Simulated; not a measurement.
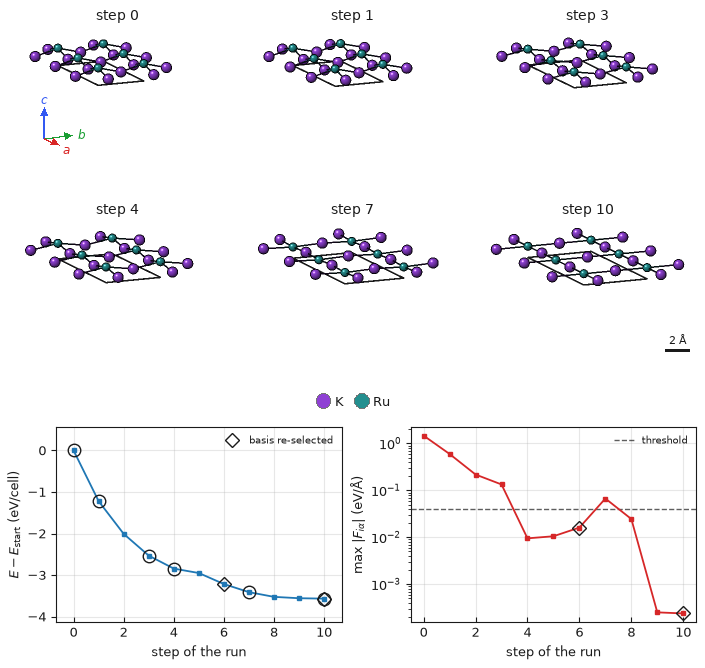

Frames of a relaxation of a free-standing layer of K2Ru (a generated structure, set up in P4mm) (coarse preliminary run), marked on the history of the run. The picture is a ball-and-stick view of the 2 × 1 repeat of the cell, outlined in the plane, without the vacuum, seen slightly off an axis.

All numbers below come from an electronic-structure code, DFT PBE, scalar-relativistic, plane waves, PAW.

The input:
```yaml
crystal:
  lattice:
    - [4.327516, 0.0, 0.0]
    - [0.0, 4.327516, 0.0]
    - [0.0, 0.0, 15.0]
  atoms:
    - { symbol: K, position: [0.0, 0.5, 0.48165567] }
    - { symbol: K, position: [0.5, 0.0, 0.48165567] }
    - { symbol: Ru, position: [0.0, 0.0, 0.51834433] }
  periodic: [true, true, false]
basis:
  ecutwfc: 420
kpoints:
  mp_grid: { grid: [4, 4, 1] }
hamiltonian:
  xc: pbe
scf:
  occupations: { method: gaussian, width: 0.1 }
  lower_state_search: "off"
output:
  forces: true
  stress: true
  eigenvalues: true
relax:
  adjacent_minimum: "off"
  f_tol: 0.04
  max_steps: 70
  cell: { stress_2d_tol: 0.16 }
```

Command:
```bash
dft run input.yaml --threads 1 --pin off --max-ram 2048MiB --backend cpu --events-out ev --progress --plain --runs-dir out
```

### What happens along the run?

After 8 accepted moves (10 points after the start) the energy has fallen by 3.567 eV per cell of the calculation. Largest force component: 1.5 eV/Å at the start, 0.00024 eV/Å at the end. The SCF was repeated twice at an unchanged geometry on a basis and grid sized afresh for the cell, which shifted the energy by 0.265 eV per cell of the calculation at most. Ru3 moves most relative to the cell and the layer's centre: 0.37 Å along the normal (−c). Largest moves by element: Ru 0.37 Å, K 0.18 Å. In the plane the drawn cell goes a 8.655 → 12.022 Å (+38.9 %), b 4.328 → 6.011 Å (+38.9 %). Some distances before and after: K1–K2 3.060 → 4.250 Å, K1–Ru3 2.233 → 3.005 Å. Bond angles that change, for instance: Ru3–K1–Ru3 151.5° → 180.0°, K1–Ru3–K1 151.5° → 180.0°, K1–Ru3–K2 86.5° → 90.0°. The program noted that it reset the height of the cell. The run took 2.3 min on 1 thread of Intel(R) Xeon(R) Platinum 8259CL CPU @ 2.50GHz (Skylake/Cascade Lake) (shared host), peak memory 0.82 GiB. Energy changes below include the shifts from bases selected anew. From step 0 to 1: energy −1.220 eV per cell of the calculation. From step 1 to 3: Ru3 moves most (0.09 Å), energy −1.311 eV per cell of the calculation. From step 3 to 4: energy −0.313 eV per cell of the calculation. From step 4 to 7: Ru3 moves most (0.33 Å), energy −0.567 eV per cell of the calculation. From step 7 to 10: Ru3 moves most (0.06 Å), energy −0.156 eV per cell of the calculation.
